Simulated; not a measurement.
# Molecular dynamics, with input and output: BNH$_{2}$ClF (part 3 of 4)

Continued. System: BNH$_{2}$ClF. Method: RKS BHLYP/6-31G*. It belongs to a series of runs on one base structure; here: dynamics from the start.

Geometry of the input (Å):
```
B  -0.0162  0.0111  0.0805
N  -0.0161  -0.0014  1.4644
H  -0.8489  -0.0819  2.0117
H  0.8331  0.0706  1.9904
F  1.1116  0.1194  -0.5978
Cl -1.5311  -0.1179  -0.8291
```

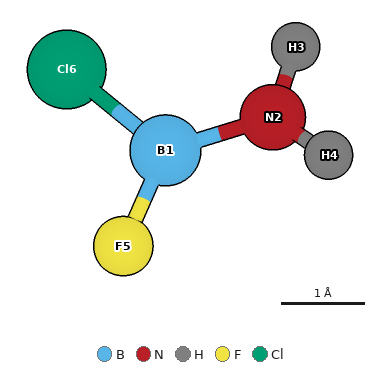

**Figure 1.** The geometry at step 64 of the log (ball-and-stick view, seen at a tilt; atoms are numbered from 1 in the order of the input).

Trajectory as extended XYZ, continued
```
6
Properties=species:S:1:pos:R:3:forces:R:3 step=20 time_fs=20.0 energy=-17439.73125 temperature=54.4
B    -0.0015    0.0198    0.0729   -0.2494  -0.0976  -1.1375
N    -0.0057   -0.0097    1.4341   -1.3754   0.0164  -0.1078
H    -0.8419    0.0273    1.9700   -0.1955  -0.1226   0.2507
H     0.8258    0.0404    1.9295    1.4527   0.1391   1.0144
F     1.1561    0.1247   -0.5658   -0.4412  -0.0768  -0.2404
Cl   -1.5636   -0.1223   -0.8291    0.8088   0.1416   0.2206
6
Properties=species:S:1:pos:R:3:forces:R:3 step=22 time_fs=22.0 energy=-17439.76383 temperature=113.4
B     0.0011    0.0196    0.0636   -0.5138  -0.1219  -0.4417
N    -0.0069   -0.0091    1.4321    0.5690   0.1343   0.9307
H    -0.8392    0.0118    1.9739   -0.2750  -0.1075   0.1999
H     0.8512    0.0529    1.9687   -0.4818  -0.0008  -0.3263
F     1.1533    0.1241   -0.5628   -0.0647  -0.0310  -0.5234
Cl   -1.5632   -0.1220   -0.8283    0.7663   0.1268   0.1608
6
Properties=species:S:1:pos:R:3:forces:R:3 step=25 time_fs=25.0 energy=-17439.74839 temperature=89.4
B     0.0014    0.0183    0.0474   -0.7981  -0.1473   0.8416
N    -0.0060   -0.0075    1.4341    0.3589   0.1621   1.0952
H    -0.8480   -0.0193    1.9888    0.2824  -0.0702  -0.2925
H     0.8492    0.0708    1.9988   -0.8934  -0.0727  -0.7972
F     1.1491    0.1230   -0.5604    0.4135   0.0336  -0.8831
Cl   -1.5611   -0.1214   -0.8267    0.6367   0.0946   0.0360
6
Properties=species:S:1:pos:R:3:forces:R:3 step=27 time_fs=27.0 energy=-17439.74661 temperature=87.0
B    -0.0018    0.0169    0.0396   -0.7333  -0.1402   1.5064
N    -0.0039   -0.0059    1.4392   -1.4728  -0.0481  -0.7106
H    -0.8447   -0.0440    1.9884    0.1200  -0.0392  -0.2303
H     0.8064    0.0799    1.9832    1.0775   0.1029   0.4401
F     1.1472    0.1223   -0.5609    0.4897   0.0562  -0.9584
Cl   -1.5588   -0.1208   -0.8256    0.5189   0.0685  -0.0472
6
Properties=species:S:1:pos:R:3:forces:R:3 step=30 time_fs=30.0 energy=-17439.76432 temperature=122.0
B    -0.0112    0.0137    0.0380   -0.1220  -0.0643   1.6267
N    -0.0078   -0.0036    1.4427   -0.1811   0.0249  -0.9237
H    -0.8382   -0.0844    1.9767   -0.4309  -0.0325   0.2447
H     0.8179    0.1012    1.9906    0.2933   0.0025  -0.0250
F     1.1460    0.1216   -0.5653    0.1495   0.0468  -0.7613
Cl   -1.5543   -0.1197   -0.8241    0.2912   0.0226  -0.1614
6
Properties=species:S:1:pos:R:3:forces:R:3 step=32 time_fs=32.0 energy=-17439.74965 temperature=103.0
B    -0.0184    0.0113    0.0442    0.4220   0.0099   1.1390
N    -0.0122   -0.0021    1.4417    0.9202   0.1531   0.4367
H    -0.8503   -0.1133    1.9769    0.0631   0.0518   0.0661
H     0.8525    0.1173    2.0026   -1.3016  -0.2285  -0.9443
F     1.1457    0.1211   -0.5703   -0.2480   0.0215  -0.4852
Cl   -1.5508   -0.1190   -0.8232    0.1444  -0.0078  -0.2123
6
Properties=species:S:1:pos:R:3:forces:R:3 step=35 time_fs=35.0 energy=-17439.78168 temperature=164.6
B    -0.0262    0.0076    0.0604    0.9624   0.1009   0.0240
N    -0.0156    0.0008    1.4422   -0.9052  -0.1681   0.1368
H    -0.8580   -0.1521    1.9789    0.4997   0.1747  -0.1279
H     0.8238    0.1266    1.9624    0.2082  -0.0447   0.1950
F     1.1440    0.1206   -0.5795   -0.7847  -0.0186  -0.0115
Cl   -1.5452   -0.1179   -0.8223    0.0196  -0.0441  -0.2163
6
Properties=species:S:1:pos:R:3:forces:R:3 step=37 time_fs=37.0 energy=-17439.74518 temperature=106.6
B    -0.0274    0.0056    0.0721    1.0333   0.1347  -0.7465
N    -0.0199    0.0023    1.4434   -1.5050  -0.2740  -0.7256
H    -0.8418   -0.1709    1.9754   -0.1618   0.0763   0.2847
H     0.8015    0.1292    1.9352    1.6080   0.1585   1.1185
F     1.1410    0.1202   -0.5860   -0.9689  -0.0335   0.2540
Cl   -1.5413   -0.1172   -0.8220   -0.0055  -0.0619  -0.1851
6
Properties=species:S:1:pos:R:3:forces:R:3 step=40 time_fs=40.0 energy=-17439.75367 temperature=126.2
B    -0.0226    0.0033    0.0844    0.7241   0.1346  -1.5195
N    -0.0315    0.0038    1.4431    1.5019   0.1597   1.3666
H    -0.8328   -0.1951    1.9929   -0.2874   0.0675   0.2826
H     0.8494    0.1392    1.9543   -1.0581  -0.2568  -0.4172
F     1.1327    0.1194   -0.5949   -0.8592  -0.0233   0.4334
Cl   -1.5354   -0.1163   -0.8219   -0.0213  -0.0818  -0.1459
6
Properties=species:S:1:pos:R:3:forces:R:3 step=42 time_fs=42.0 energy=-17439.74905 temperature=123.3
B    -0.0158    0.0024    0.0864    0.2418   0.0993  -1.3822
N    -0.0357    0.0051    1.4464    1.1375   0.0014   2.0148
H    -0.8414   -0.2086    2.0192    0.4271   0.2606  -0.3508
H     0.8520    0.1369    1.9593   -1.2500  -0.2758  -0.5275
F     1.1248    0.1188   -0.5998   -0.5302   0.0042   0.3763
Cl   -1.5314   -0.1157   -0.8221   -0.0261  -0.0897  -0.1306
6
Properties=species:S:1:pos:R:3:forces:R:3 step=45 time_fs=45.0 energy=-17439.75532 temperature=144.4
B    -0.0046    0.0016    0.0810   -0.6945   0.0288  -0.1948
N    -0.0379    0.0068    1.4603   -0.8847  -0.2660  -0.5765
H    -0.8273   -0.2111    2.0349   -0.0928   0.1343  -0.2133
H     0.7942    0.1178    1.9452    1.5059   0.1336   1.0267
F     1.1110    0.1180   -0.6062    0.2196   0.0645   0.0851
Cl   -1.5253   -0.1151   -0.8226   -0.0535  -0.0953  -0.1272
6
Properties=species:S:1:pos:R:3:forces:R:3 step=47 time_fs=47.0 energy=-17439.76093 temperature=157.1
B     0.0005    0.0012    0.0758   -1.1670  -0.0038   0.6898
N    -0.0412    0.0072    1.4693    0.7561   0.0465  -1.1403
H    -0.8175   -0.2051    2.0333   -0.8550  -0.0782   0.2735
H     0.8030    0.1077    1.9713    0.6661   0.0303   0.4707
F     1.1019    0.1175   -0.6102    0.7209   0.1035  -0.1493
Cl   -1.5212   -0.1148   -0.8231   -0.1210  -0.0982  -0.1444
6
Properties=species:S:1:pos:R:3:forces:R:3 step=50 time_fs=50.0 energy=-17439.72729 temperature=106.2
B     0.0003    0.0006    0.0729   -1.2405   0.0052   1.3835
N    -0.0412    0.0081    1.4787    1.6013  -0.0387   0.3931
H    -0.8525   -0.1986    2.0429    0.2776   0.1882  -0.4399
H     0.8387    0.0917    2.0290   -1.4096  -0.1693  -0.8771
F     1.0908    0.1173   -0.6170    1.0592   0.1181  -0.2883
Cl   -1.5152   -0.1146   -0.8242   -0.2880  -0.1036  -0.1712
6
Properties=species:S:1:pos:R:3:forces:R:3 step=52 time_fs=52.0 energy=-17439.76025 temperature=169.6
B    -0.0055    0.0003    0.0769   -0.8042   0.0646   1.3322
N    -0.0358    0.0087    1.4856   -0.1488  -0.2712  -0.2218
H    -0.8730   -0.1875    2.0347    0.7111   0.2658  -0.6258
H     0.8074    0.0736    2.0342   -0.2231  -0.0359  -0.1919
F     1.0858    0.1174   -0.6223    0.8725   0.0826  -0.1275
Cl   -1.5114   -0.1145   -0.8252   -0.4074  -0.1058  -0.1652
6
Properties=species:S:1:pos:R:3:forces:R:3 step=55 time_fs=55.0 energy=-17439.75026 temperature=165.1
B    -0.0188    0.0002    0.0914    0.3209   0.1904   0.5312
N    -0.0294    0.0082    1.4932   -0.7015  -0.1073  -2.0084
H    -0.8668   -0.1544    1.9872   -0.6387  -0.0501   0.4207
H     0.7694    0.0449    2.0453    1.3801   0.0798   0.7944
F     1.0813    0.1178   -0.6308    0.2067  -0.0116   0.3763
Cl   -1.5065   -0.1147   -0.8270   -0.5676  -0.1012  -0.1141
6
Properties=species:S:1:pos:R:3:forces:R:3 step=57 time_fs=57.0 energy=-17439.75301 temperature=174.7
B    -0.0271    0.0009    0.1042    1.0132   0.2434  -0.3686
N    -0.0275    0.0074    1.4924    1.0000  -0.0476  -0.2105
H    -0.8814   -0.1315    1.9665   -0.5505  -0.0504   0.5473
H     0.8005    0.0287    2.0851   -0.6115   0.0127  -0.6103
F     1.0789    0.1182   -0.6359   -0.2064  -0.0674   0.7072
Cl   -1.5039   -0.1150   -0.8285   -0.6448  -0.0907  -0.0652
6
Properties=species:S:1:pos:R:3:forces:R:3 step=59 time_fs=59.0 energy=-17439.70463 temperature=92.3
B    -0.0321    0.0026    0.1160    1.3866   0.2514  -1.2112
N    -0.0233    0.0064    1.4910    0.2412  -0.2116   1.4011
H    -0.9143   -0.1097    1.9646    0.7390   0.1010  -0.0361
H     0.8129    0.0129    2.1050   -1.2594   0.0326  -1.0861
F     1.0760    0.1183   -0.6396   -0.4412  -0.1005   0.9310
Cl   -1.5020   -0.1153   -0.8300   -0.6662  -0.0729   0.0013
6
Properties=species:S:1:pos:R:3:forces:R:3 step=62 time_fs=62.0 energy=-17439.70537 temperature=97.0
B    -0.0303    0.0068    0.1255    1.2461   0.1867  -1.6560
N    -0.0172    0.0037    1.4949   -2.0471  -0.1222  -0.2922
H    -0.9115   -0.0697    1.9592    0.5156   0.0092   0.0827
H     0.7646   -0.0085    2.0744    1.2484   0.0610   0.7494
F     1.0700    0.1182   -0.6416   -0.3712  -0.1003   0.9915
Cl   -1.5004   -0.1160   -0.8323   -0.5918  -0.0344   0.1246
6
Properties=species:S:1:pos:R:3:forces:R:3 step=64 time_fs=64.0 energy=-17439.71276 temperature=116.0
B    -0.0235    0.0105    0.1247    0.7370   0.0956  -1.3677
N    -0.0188    0.0014    1.4978   -0.4275   0.0156  -1.0300
H    -0.8819   -0.0410    1.9582   -0.9077  -0.1067   0.7644
H     0.7694   -0.0203    2.0732    1.1311   0.0677   0.6418
F     1.0649    0.1179   -0.6405   -0.0152  -0.0672   0.8095
Cl   -1.5001   -0.1166   -0.8338   -0.5176  -0.0051   0.1819
6
Properties=species:S:1:pos:R:3:forces:R:3 step=67 time_fs=67.0 energy=-17439.71995 temperature=140.3
B    -0.0088    0.0168    0.1151   -0.5194  -0.0834  -0.2990
N    -0.0219   -0.0022    1.4986    1.0274  -0.0278   0.9912
H    -0.8912   -0.0038    2.0053    0.2888  -0.0988  -0.0773
H     0.8275   -0.0325    2.0957   -1.2926   0.1532  -1.0347
F     1.0574    0.1172   -0.6359    0.9107   0.0213   0.2167
Cl   -1.5007   -0.1174   -0.8356   -0.4150   0.0355   0.2031
6
Properties=species:S:1:pos:R:3:forces:R:3 step=69 time_fs=69.0 energy=-17439.71214 temperature=129.5
B    -0.0004    0.0208    0.1066   -1.4098  -0.1983   0.6115
N    -0.0206   -0.0047    1.5015   -0.3765   0.0640   0.6043
H    -0.8965    0.0166    2.0419    1.1163  -0.1386  -0.7520
H     0.8202   -0.0340    2.0715   -0.5358   0.1314  -0.4427
F     1.0543    0.1167   -0.6320    1.5515   0.0832  -0.2220
Cl   -1.5017   -0.1179   -0.8366   -0.3456   0.0583   0.2010
6
Properties=species:S:1:pos:R:3:forces:R:3 step=72 time_fs=72.0 energy=-17439.68164 temperature=80.8
B     0.0024    0.0255    0.0982   -1.9780  -0.2991   1.3805
N    -0.0215   -0.0081    1.5068   -0.4483   0.1182  -2.2636
H    -0.8408    0.0381    2.0525   -0.7153  -0.0934   0.2306
H     0.7992   -0.0277    2.0215    1.5444   0.0728   0.9396
F     1.0557    0.1163   -0.6270    1.8784   0.1190  -0.4684
Cl   -1.5040   -0.1186   -0.8377   -0.2813   0.0825   0.1812
6
Properties=species:S:1:pos:R:3:forces:R:3 step=74 time_fs=74.0 energy=-17439.71607 temperature=147.5
B    -0.0044    0.0275    0.0984   -1.5523  -0.2913   1.1024
N    -0.0237   -0.0100    1.5041    1.9099   0.0648  -1.3893
H    -0.8214    0.0478    2.0618   -1.1895  -0.0566   0.5748
H     0.8436   -0.0195    2.0229   -0.3393   0.1034  -0.1947
F     1.0613    0.1164   -0.6247    1.4668   0.0900  -0.2413
Cl   -1.5059   -0.1189   -0.8382   -0.2955   0.0897   0.1482
6
Properties=species:S:1:pos:R:3:forces:R:3 step=77 time_fs=77.0 energy=-17439.73063 temperature=188.6
B    -0.0241    0.0285    0.1051   -0.1780  -0.2112  -0.0866
N    -0.0185   -0.0125    1.4948    0.3915   0.2615   1.1041
H    -0.8493    0.0564    2.0985    1.0131  -0.2206  -0.9137
H     0.8771    0.0002    2.0059   -1.1470   0.0711  -0.5943
F     1.0752    0.1167   -0.6219    0.2867   0.0093   0.3964
Cl   -1.5095   -0.1193   -0.8387   -0.3663   0.0900   0.0940
6
Properties=species:S:1:pos:R:3:forces:R:3 step=79 time_fs=79.0 energy=-17439.75125 temperature=230.5
B    -0.0390    0.0283    0.1099    0.7527  -0.1619  -0.8069
N    -0.0128   -0.0134    1.4912   -1.2879   0.2146   0.0952
H    -0.8350    0.0528    2.0902    0.6895  -0.1950  -0.6270
H     0.8487    0.0174    1.9675    0.7489   0.0956   0.4944
F     1.0857    0.1170   -0.6191   -0.4912  -0.0374   0.7815
Cl   -1.5125   -0.1194   -0.8389   -0.4121   0.0841   0.0629
6
Properties=species:S:1:pos:R:3:forces:R:3 step=82 time_fs=82.0 energy=-17439.71188 temperature=167.3
B    -0.0561    0.0268    0.1114    1.7373  -0.1067  -1.3642
N    -0.0093   -0.0138    1.4846    0.9804   0.0853  -1.0883
H    -0.7900    0.0353    2.0527   -1.4685  -0.0379   1.0905
H     0.8649    0.0513    1.9469    0.4445   0.0659   0.3284
F     1.0996    0.1173   -0.6117   -1.2288  -0.0714   1.0321
Cl   -1.5178   -0.1194   -0.8390   -0.4648   0.0647   0.0015
6
Properties=species:S:1:pos:R:3:forces:R:3 step=84 time_fs=84.0 energy=-17439.71971 temperature=184.9
B    -0.0603    0.0253    0.1066    1.9555  -0.0780  -1.3506
N    -0.0054   -0.0137    1.4769    1.1225   0.3026   0.9174
H    -0.8119    0.0203    2.0655    0.0174  -0.0952   0.0976
H     0.9064    0.0777    1.9539   -1.2858  -0.1103  -0.5498
F     1.1060    0.1173   -0.6042   -1.3455  -0.0675   0.9289
Cl   -1.5221   -0.1193   -0.8391   -0.4642   0.0484  -0.0434
6
Properties=species:S:1:pos:R:3:forces:R:3 step=87 time_fs=87.0 energy=-17439.74919 temperature=248.6
B    -0.0540    0.0225    0.0908    1.5037  -0.0915  -0.5159
N     0.0045   -0.0121    1.4702   -1.3448   0.1716   0.8568
H    -0.8286   -0.0088    2.0805    1.2390  -0.0555  -0.8247
H     0.8866    0.1103    1.9303   -0.0995  -0.0316   0.1020
F     1.1109    0.1171   -0.5893   -0.9713  -0.0226   0.4434
Cl   -1.5295   -0.1191   -0.8394   -0.3272   0.0296  -0.0615
6
Properties=species:S:1:pos:R:3:forces:R:3 step=89 time_fs=89.0 energy=-17439.76291 temperature=280.9
B    -0.0427    0.0202    0.0774    0.7461  -0.1349   0.3805
N     0.0078   -0.0103    1.4688   -1.2325  -0.0612  -1.4847
H    -0.7872   -0.0317    2.0562   -0.4469  -0.0441   0.3248
H     0.8584    0.1301    1.9138    1.4588   0.1844   0.8756
F     1.1116    0.1169   -0.5779   -0.3762   0.0350  -0.0578
Cl   -1.5350   -0.1189   -0.8396   -0.1493   0.0207  -0.0385
6
Properties=species:S:1:pos:R:3:forces:R:3 step=92 time_fs=92.0 energy=-17439.75528 temperature=269.4
B    -0.0218    0.0158    0.0603   -0.7849  -0.1983   1.4169
N     0.0094   -0.0075    1.4592    1.2959   0.3255  -0.5831
H    -0.7707   -0.0707    2.0525   -0.7850  -0.0456   0.4658
H     0.8935    0.1688    1.9368   -0.7381  -0.2382  -0.3637
F     1.1118    0.1168   -0.5614    0.8494   0.1509  -0.9547
Cl   -1.5436   -0.1186   -0.8401    0.1627   0.0057   0.0188
6
Properties=species:S:1:pos:R:3:forces:R:3 step=94 time_fs=94.0 energy=-17439.69271 temperature=159.3
B    -0.0104    0.0119    0.0547   -1.6307  -0.2166   1.6301
N     0.0138   -0.0047    1.4498   -0.1205   0.1994   1.3734
H    -0.8010   -0.0990    2.0755    1.0623   0.1720  -0.9990
H     0.9002    0.1870    1.9450   -1.1784  -0.3633  -0.6513
F     1.1137    0.1171   -0.5524    1.5027   0.2145  -1.4270
Cl   -1.5492   -0.1184   -0.8404    0.3646  -0.0060   0.0738
6
Properties=species:S:1:pos:R:3:forces:R:3 step=97 time_fs=97.0 energy=-17439.71157 temperature=191.4
B    -0.0043    0.0047    0.0568   -1.7559  -0.1393   1.1381
N     0.0187    0.0001    1.4418   -1.5642  -0.2631  -0.0402
H    -0.7773   -0.1293    2.0434    0.1374   0.1059  -0.3241
H     0.8486    0.1930    1.9228    1.1121   0.1138   0.5642
F     1.1223    0.1183   -0.5443    1.4652   0.2109  -1.5120
Cl   -1.5568   -0.1180   -0.8406    0.6055  -0.0281   0.1739
6
Properties=species:S:1:pos:R:3:forces:R:3 step=99 time_fs=99.0 energy=-17439.69037 temperature=159.3
B    -0.0080   -0.0008    0.0635   -1.0549   0.0022   0.2580
N     0.0176    0.0027    1.4373    0.4384   0.0729  -0.9491
H    -0.7474   -0.1442    2.0008   -1.7980  -0.2296   1.2055
H     0.8477    0.1982    1.9244    0.9325   0.0669   0.4389
F     1.1318    0.1196   -0.5428    0.7877   0.1357  -1.1851
Cl   -1.5611   -0.1178   -0.8406    0.6943  -0.0482   0.2318
6
Properties=species:S:1:pos:R:3:forces:R:3 step=102 time_fs=102.0 energy=-17439.69778 temperature=172.4
B    -0.0196   -0.0089    0.0741    0.2728   0.2477  -1.2634
N     0.0177    0.0070    1.4286   -0.2082  -0.0645   2.5591
H    -0.8021   -0.1774    2.0040    0.7339   0.3081  -0.3499
H     0.8875    0.2049    1.9440   -1.0904  -0.3928  -0.6493
F     1.1487    0.1221   -0.5446   -0.4360  -0.0180  -0.5669
Cl   -1.5662   -0.1177   -0.8400    0.7279  -0.0804   0.2704
6
Properties=species:S:1:pos:R:3:forces:R:3 step=104 time_fs=104.0 energy=-17439.66721 temperature=117.6
B    -0.0269   -0.0134    0.0765    0.9348   0.3803  -1.6103
N     0.0178    0.0099    1.4296   -1.6740  -0.4458   2.5039
H    -0.8263   -0.1898    2.0041    1.5125   0.5028  -0.7510
H     0.8748    0.1935    1.9331   -0.4243  -0.2306  -0.1785
F     1.1593    0.1238   -0.5475   -1.0742  -0.1119  -0.2298
Cl   -1.5687   -0.1176   -0.8393    0.7251  -0.0948   0.2657
6
Properties=species:S:1:pos:R:3:forces:R:3 step=107 time_fs=107.0 energy=-17439.66388 temperature=112.9
B    -0.0312   -0.0174    0.0698    1.4273   0.5153  -0.9170
N     0.0096    0.0119    1.4412   -0.3875  -0.1322  -1.3104
H    -0.7801   -0.1785    1.9687   -1.2897  -0.1657   1.2066
H     0.8474    0.1642    1.9169    1.1261   0.0900   0.7482
F     1.1709    0.1259   -0.5526   -1.5894  -0.2077   0.0589
Cl   -1.5709   -0.1178   -0.8376    0.7131  -0.0997   0.2138
```

The BHLYP/6-31G* dynamics run behind this (6 atoms in its input) took 4.6 min of wall time on one thread of Intel Xeon Platinum 8488C (Sapphire Rapids), with a peak memory of 0.14 GiB. Launch command: `dft run input.yaml --threads 1 --pin off --max-ram 2048MiB --backend cpu --events-out ev --progress --plain --runs-dir out`. The host was shared, and the program was a development build.
